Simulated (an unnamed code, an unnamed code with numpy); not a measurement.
# Si7Ge (alloy, x = 0.125, one random ordering in a cell of 16 atoms, cell built by hand): Seebeck coefficient, 600 K against p-type doping, fitted and tested on a withheld row

The structure was built from a prototype and need not be the compound's stable phase.

System: Si7Ge (alloy, x = 0.125, one random ordering in a cell of 16 atoms, cell built by hand), 14 Si and 2 Ge in the cell, space group R-3m. Cell as run: a = 7.733, b = 7.733, c = 7.733 Å, angles 60.0, 60.0, 60.0°, 16 atoms.

Method: DFT r2SCAN, scalar-relativistic, plane waves, PAW; PAW set soft_1 (unnamed code). Settings shared by all rows: cutoff 500 eV. At 300 K and 1e18 cm⁻³ the holes give a Lorenz number of 2.44e-8 V²/K², against 1.86e-8 for one parabolic band: non-parabolic or further bands raise it, and so does an edge that the interpolation resolves poorly, so the value is rough. Semilocal functionals usually give gaps that are too small, and light masses that are too light along with them. Spin–orbit coupling is left out, which can shift and split bands of the heavier elements.

Boltzmann transport in rigid bands with a constant relaxation time, without phonon drag. Mean of the diagonal.

Results; the value marked ? is withheld:

| p-type doping (cm⁻³) | Seebeck coefficient, 600 K (μV/K) |
| --- | --- |
| 1.000e17 | 472.9 |
| 1.000e18 | 599.6 |
| 3.000e18 | 512.6 |
| 1.000e19 | 411.5 |
| 3.000e19 | ? |
| 1.000e20 | 230.3 |
| 3.000e20 | 152.3 |
| 1.000e21 | 67.8 |

What Seebeck coefficient, 600 K should the row at p-type doping = 3.000e19 cm⁻³ hold? Fit a suitable law to the other rows.

**Law.** For a non-degenerate semiconductor the Seebeck coefficient moves by (k/e) ln 10 = 198 μV/K for each decade of carriers, a straight line in log10 n. Only rows with |S| over 200 μV/K (a picked bound, near the onset of degeneracy) and past any maximum of |S| are used. In symbols, S = c0 + c1 log10 n, with Seebeck coefficient, 600 K in μV/K.

**Fit.** Least squares on 3 rows: the means are 19.159 for log10 n and 384.8 for the value; the sums about the means are Sxx = 1.19769 and Sxy = -221.339. So c1 = Sxy/Sxx = -184.806 and c0 = 384.8 − c1 × 19.159 = 3925.5.

| p-type doping (cm⁻³) | log10 n | computed | fit | computed − fit |
| --- | --- | --- | --- | --- |
| 3.000e18 | 18.477 | 512.6 | 510.84 | 1.76 |
| 1.000e19 | 19 | 411.5 | 414.19 | -2.69 |
| 1.000e20 | 20 | 230.3 | 229.38 | 0.92 |

The slope is -185 μV/K a decade, 93 % of the non-degenerate 198.

**Prediction.** At p-type doping = 3.000e19 cm⁻³, log10 n = 19.477, so the law predicts 326.03 μV/K. The computed value is 321.6 μV/K, 4.43 below the prediction (1.4 % of it). The row lies between fitted rows, so this is an interpolation.

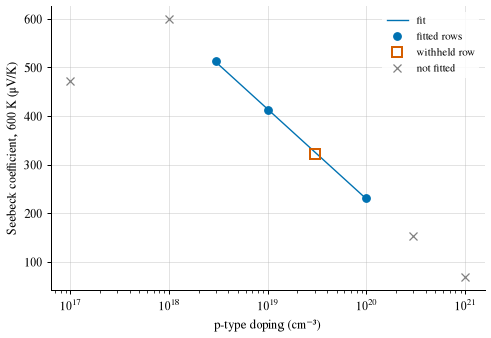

The rows, the fitted law and the withheld row.

Measured cost of this study's runs, whether or not they are used above (unnamed code, r2SCAN, Si7Ge, 16 atoms, k-mesh 4×4×4, cutoff 500 eV), all on 4 threads of Intel Xeon at 2.50GHz (Skylake/Cascade Lake), shared host:

| run | dense mesh | runs | wall time |
| --- | --- | --- | --- |
| SCF | – | 1 | 34 s |
| cell relaxation | – | 2 | 76 s to 2.6 min each |
| SCF, dense-mesh levels and bands, from a saved state | 6×6×6 | 1 | 87 s |
| SCF and states at listed k-points, from a saved state | – | 3 | 52 s to 3.1 min each |

Each time is that of one step. Some steps read the files of earlier runs, which need not all be listed here.

[Hosts, paths, dates, database ids (printed as entryN), source tags and the programs' standing remarks are cut or masked in the printed files.]
